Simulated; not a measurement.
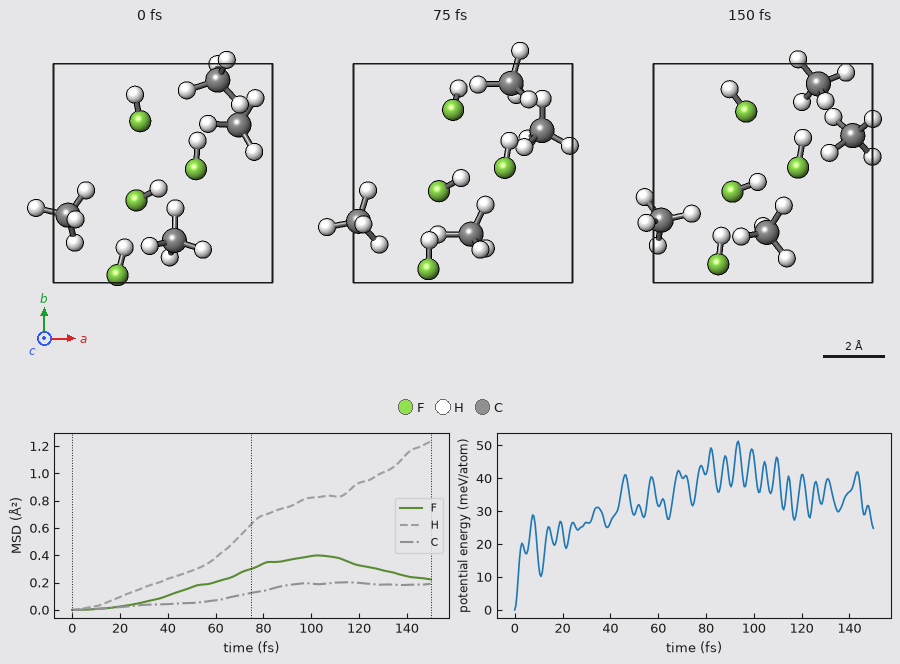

First-principles dynamics of a periodic cell with 4 HF + 4 CH4 at 0.617 g/cm³, 150 fs long. Frames and the history of the run. Style: ball-and-stick. Shown: the simulation cell, along the c axis. Atoms that leave the cell re-enter on the other side.

The calculation used DFT PBE, scalar-relativistic, plane waves, PAW. Settings: plane-wave cutoff 420 eV; k-point mesh 1 × 1 × 1; Fermi-Dirac smearing 0.02 eV; low-accuracy preset; Langevin thermostat (NVT); set temperature 400 K; time step 0.5 fs; friction 0.02 per fs.

Input file:
```yaml
accuracy: low
crystal:
  lattice:
    - [7.293633, 0.0, 0.0]
    - [0.0, 7.293633, 0.0]
    - [0.0, 0.0, 7.293633]
  atoms:
    - { symbol: F, position: [0.64641877, 0.5142109, 0.80379443] }
    - { symbol: H, position: [0.65420332, 0.64427093, 0.79719597] }
    - { symbol: F, position: [0.3748565, 0.37170168, 0.63976893] }
    - { symbol: H, position: [0.47624705, 0.42620891, 0.70464582] }
    - { symbol: F, position: [0.28846122, 0.03062902, 0.6983062] }
    - { symbol: H, position: [0.32115294, 0.1566027, 0.68077385] }
    - { symbol: F, position: [0.39217285, 0.73327966, 0.04571118] }
    - { symbol: H, position: [0.36848225, 0.85423533, 0.08441226] }
    - { symbol: C, position: [0.54795523, 0.18880701, 0.21864816] }
    - { symbol: H, position: [0.67830982, 0.1467097, 0.28042302] }
    - { symbol: H, position: [0.55272788, 0.33552956, 0.18548361] }
    - { symbol: H, position: [0.4355406, 0.16374631, 0.31534925] }
    - { symbol: H, position: [0.5269146, 0.11145717, 0.09116419] }
    - { symbol: C, position: [0.84262687, 0.71635337, 0.28539264] }
    - { symbol: H, position: [0.70214834, 0.72109775, 0.33927458] }
    - { symbol: H, position: [0.91251613, 0.59338319, 0.33626961] }
    - { symbol: H, position: [0.91811681, 0.83841752, 0.32984992] }
    - { symbol: H, position: [0.83779376, 0.71164393, 0.13516086] }
    - { symbol: C, position: [0.06283143, 0.30421604, 0.03788299] }
    - { symbol: H, position: [-0.08331485, 0.33715985, 0.02434355] }
    - { symbol: H, position: [0.09360114, 0.17874756, -0.03886373] }
    - { symbol: H, position: [0.0969051, 0.28526333, 0.18344763] }
    - { symbol: H, position: [0.14479248, 0.417595, -0.0173719] }
    - { symbol: C, position: [0.74614864, 0.92075717, 0.75177435] }
    - { symbol: H, position: [0.74458175, 0.9937324, 0.6205662] }
    - { symbol: H, position: [0.84736271, 0.80930861, 0.74284873] }
    - { symbol: H, position: [0.60471151, 0.8741458, 0.77897189] }
    - { symbol: H, position: [0.78721626, 1.01336189, 0.86264599] }
basis:
  ecutwfc: 420.0
kpoints:
  mp_grid: { grid: [1, 1, 1] }
hamiltonian:
  xc: pbe
scf:
  occupations: { method: fermi_dirac, width: 0.02 }
  lower_state_search: "off"
md:
  timestep: 0.5
  n_steps: 300
  ensemble: nvt_langevin
  temperature: 400.0
  initial_velocities: maxwell_boltzmann
  seed: 43123
  friction: 0.02
```

Run as
```bash
dft run input.yaml --threads 1 --pin off --max-ram 3072MiB --backend cpu --events-out ev --progress --plain --runs-dir out
```

> Describe the run.

The mean temperature in the second half is 375 K (standard deviation 41 K). The potential energy still changes at the end, so equilibrium isn't shown. The potential energy in the second half lies on average 38.0 meV per atom above the first frame. In the second half of the run the atoms are, in the root-mean-square, this far from where they began (common drift taken out): H 0.95 Å, F 0.57 Å, C 0.43 Å. The heavy atoms stay within a fraction of a molecule's size of their starting places, while the hydrogen atoms travel further, as molecules turn; so short a run doesn't tell a liquid from a solid.

Limits of the set-up: the program's low-accuracy preset was used; the periodic images lie only 7.3 Å apart, so the values are limited by the cell's size.

Cost: 7 min on 1 thread of Intel(R) Xeon(R) Platinum 8375C CPU @ 2.90GHz (Ice Lake), with other jobs on the host, peak memory 0.49 GiB.
